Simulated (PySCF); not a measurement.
Excited-state calculation, with input and output: C6H11N

The run: excited-state calculation of C6H11N. Method and program: TDA wB97X-D/aug-cc-pVDZ, vertical, gas phase, core orbitals frozen in the response (PySCF 2.14.0).

The geometry comes from this level: GFN2-xTB. It belongs to a series of runs on one base structure; here: wB97X-D/aug-cc-pVDZ; 6 states, TDA; grid level 3; guess huckel.

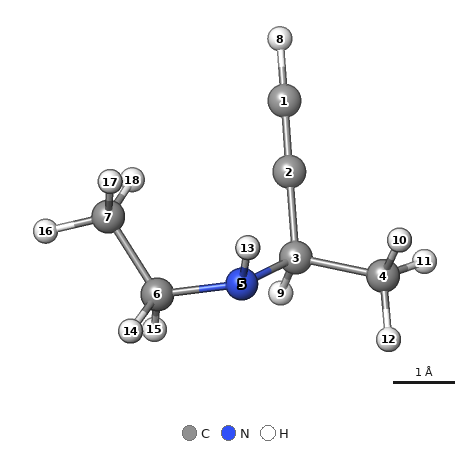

**Figure 1.** The input geometry (ball-and-stick view, seen at a tilt; atoms are numbered from 1 in the order of the input).

The input:
```
{"job": {"kind": "uv", "xc": "wB97X-D", "basis": "aug-cc-pVDZ", "nstates": 6, "ntriplets": 5, "tda": true, "grid": 3, "scf": {"guess": "huckel"}}, "charge": 0, "multiplicity": 1}
C     -0.800001     2.341819     0.274048
C     -0.838607     1.145769     0.229478
C     -0.892620    -0.307968     0.093025
C     -2.314392    -0.714780    -0.313629
N      0.045340    -0.857650    -0.874492
C      1.435877    -0.934964    -0.481503
C      2.205632     0.389117    -0.482539
H     -0.761248     3.388519     0.340800
H     -0.653603    -0.759076     1.066002
H     -2.577323    -0.256782    -1.264751
H     -3.029799    -0.390031     0.437830
H     -2.365793    -1.794669    -0.420247
H     -0.047215    -0.377349    -1.764205
H      1.921148    -1.629527    -1.176320
H      1.474116    -1.380043     0.517424
H      3.241864     0.216509    -0.203117
H      2.183545     0.836313    -1.474923
H      1.764321     1.091112     0.220703
```

The first line tells a small driver script what to run in PySCF; the rest is the geometry in Å.

Machine: 1 CPU thread, shared host.

Launched with:
```bash
OMP_NUM_THREADS=1 python <driver script> task.json out
```

The program's output:
```
final grid: 206504 points
cycle   1  E = -288.6700871260  dE = -1.977e+00  |g| = 2.208e+00  |ddm| = 2.648e+01
cycle   2  E = -288.6365270668  dE =  3.356e-02  |g| = 2.120e+00  |ddm| = 1.339e+01
cycle   3  E = -289.8138755736  dE = -1.177e+00  |g| = 4.220e-01  |ddm| = 7.356e+00
cycle   4  E = -289.8533392804  dE = -3.946e-02  |g| = 1.551e-01  |ddm| = 2.294e+00
cycle   5  E = -289.8589516750  dE = -5.612e-03  |g| = 2.020e-02  |ddm| = 6.588e-01
cycle   6  E = -289.8590442135  dE = -9.254e-05  |g| = 9.476e-03  |ddm| = 1.579e-01
cycle   7  E = -289.8590657222  dE = -2.151e-05  |g| = 1.974e-03  |ddm| = 4.057e-02
cycle   8  E = -289.8590669672  dE = -1.245e-06  |g| = 5.648e-04  |ddm| = 1.369e-02
cycle   9  E = -289.8590671271  dE = -1.599e-07  |g| = 1.431e-04  |ddm| = 6.476e-03
cycle  10  E = -289.8590671381  dE = -1.100e-08  |g| = 5.191e-05  |ddm| = 1.942e-03
cycle  11  E = -289.8590671395  dE = -1.478e-09  |g| = 1.891e-05  |ddm| = 6.213e-04
cycle  12  E = -289.8590671397  dE = -1.797e-10  |g| = 7.643e-06  |ddm| = 1.721e-04
converged SCF energy = -289.8590671397

Static polarisability (au): isotropic 81.084, principal 66.447 84.803 92.004

Singlet excitations
state   eV       nm        f      main configurations
  1   5.8212    213.0   0.01536   H->L 0.43, H->L+1 0.13, H->L+2 0.10
  2   6.1987    200.0   0.00379   H->L+2 0.43, H->L+1 0.24, H->L+11 0.09
  3   6.4964    190.9   0.00010   H->L+12 0.12, H->L+4 0.12, H->L+3 0.09
  4   6.5594    189.0   0.01816   H->L 0.19, H->L+3 0.14, H->L+9 0.14
  5   6.6186    187.3   0.01160   H-1->L+9 0.20, H->L+3 0.18, H-1->L+11 0.11
  6   6.7373    184.0   0.01272   H->L+7 0.15, H->L+1 0.11, H->L+12 0.10

Triplet excitations (Tamm-Dancoff, eV): 5.4880 5.7406 6.0298 6.0332 6.2276
```

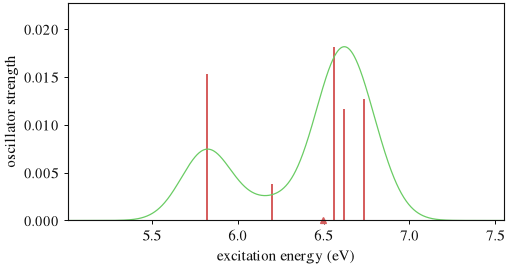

**Figure 2.** Computed excitations as sticks (degenerate states added up, dark ones marked on the axis), with a Gaussian envelope of 0.35 eV full width at half maximum, scaled to the tallest. Of the 6 states the lowest lies at 5.82 eV (f = 0.015); the strongest line is at 6.56 eV, or 189 nm (f = 0.018).

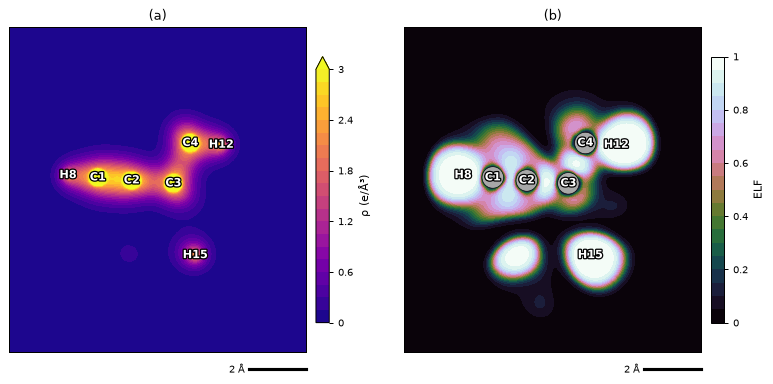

**Figure 3.** (a) total electron density; (b) electron localisation function on the plane of atoms C3, C4 and H12. Grey discs, where drawn, cover atomic cores. The section cuts through C and H sites. C–C (1.20 Å): ρ is about 2.7 e/Å³ halfway; the ELF peaks at about 0.90 between the atoms; a double or triple bond.

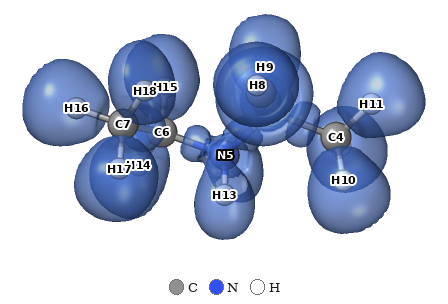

**Figure 4.** Isosurface of the electron localisation function at 0.75 (blue), seen from the side. Only the valence region is drawn (cores and ρ < 0.01 e/Å³ removed). Values along the shortest contacts: C–C (1.20 Å): the ELF peaks at about 0.90 between the atoms (a double or triple bond). C–N (1.45 Å): the ELF peaks at about 0.95 between the atoms, which marks localised, shared-pair bonding.

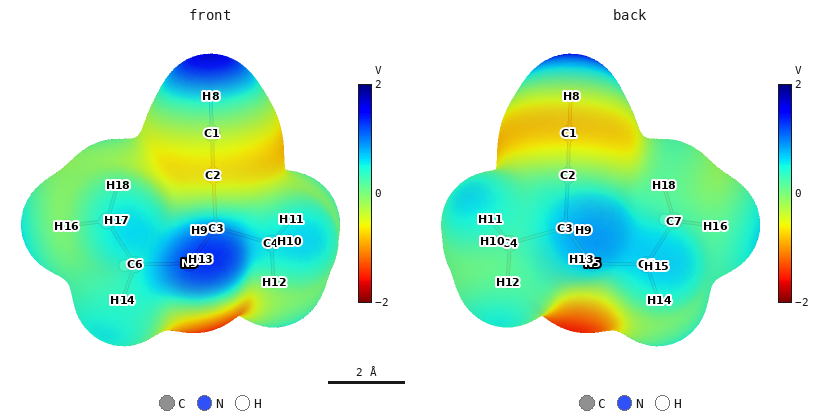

**Figure 5.** The electrostatic potential painted on the density surface at 0.002 e/bohr³, seen at a tilt and from behind; red is negative and blue positive. Its dipole moment is 0.44 D.

Results in brief:

| quantity | value |
| --- | --- |
| outcome | converged |
| total energy | −289.859067 hartree |
| HOMO | −8.34 eV |
| LUMO | 1.02 eV |
| dipole moment | 0.44 D |
| mean polarisability | 81.08 a.u. |
| lowest singlet excitation | 5.82 eV |
| wall time | 68 s |
| peak memory | 1.1 GiB |

Remarks:

Settings chosen away from the usual ones: wB97X-D/aug-cc-pVDZ; 6 states, TDA; grid level 3; guess huckel.

Hardware used: one thread of AMD EPYC 7B13. The machine was shared with other jobs.
